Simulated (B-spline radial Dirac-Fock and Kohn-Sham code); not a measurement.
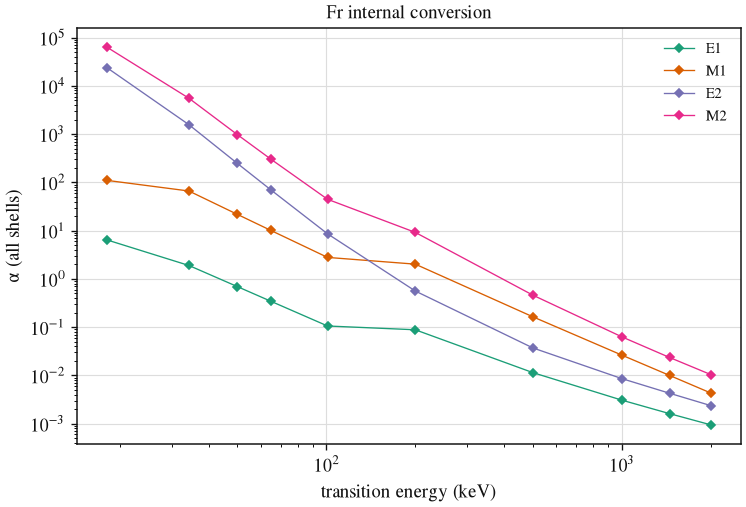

Total internal conversion coefficients against transition energy, at the marked points and joined by straight lines (also across edges). The total sums all shells and leaves out internal pair formation. The figure is for francium (Z = 87). Level of theory: a Dirac–Hartree–Slater potential of the neutral atom, no hole, surface-current nucleus; calculated with a radial B-spline solver.

How do the multipoles rank at 500 keV?

M2 (0.461), M1 (0.164), E2 (0.0372), E1 (0.0115).

Above what energy does an E1 transition emit more photons than conversion electrons?

Between 34.3 and 50.0 keV, where α drops through 1.
